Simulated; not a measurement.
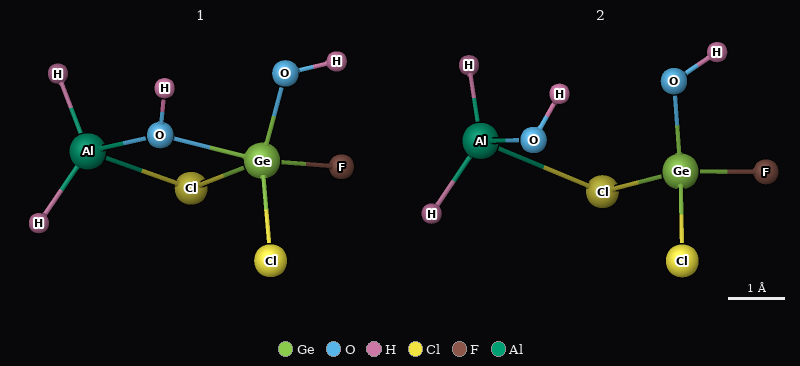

Two geometries of AlGeH4O2Cl2F, drawn at one scale. One is the start of a relaxation, the other its converged end. The picture is a ball-and-stick view, seen from a free direction.

Theory: RKS PBE/def2-SVP. Set-up: no spin polarisation; force threshold 0.03 eV/Å; at most 50 steps.

Q: Which one is relaxed?

A: Structure 1 is the relaxed one. The run was meant to prepare an end point of a later path (reaction) calculation, from a guessed geometry; whether the relaxed structure still is that end point isn't judged here. An O atom moves most after the best rigid fit: 0.63 Å. By element the largest moves are O 0.63 Å, H 0.49 Å, F 0.45 Å, Ge 0.43 Å, Al 0.34 Å, Cl 0.25 Å. Some distances before and after: Ge–O 2.961 → 1.984 Å, Al–Cl 2.747 → 2.346 Å, Cl–Ge 2.195 → 2.405 Å, Al–O 1.752 → 1.875 Å. New bonds form, among them: Ge–O (2.96 → 1.98 Å). Among the angles between lasting bonds that change: O–Ge–Cl 113.7° → 130.4°, Cl–Ge–F 102.3° → 86.4°, Cl–Al–H 97.7° → 109.4°. Among other motions, torsion angles change about Al–O by about 35°. The energy falls by 0.567 eV in 12 geometry steps. The largest force component goes from 0.53 to 0.021 eV/Å. Cost: 29 s on 4 threads of Arm Neoverse V2, with other jobs on the host, peak memory 0.24 GiB.
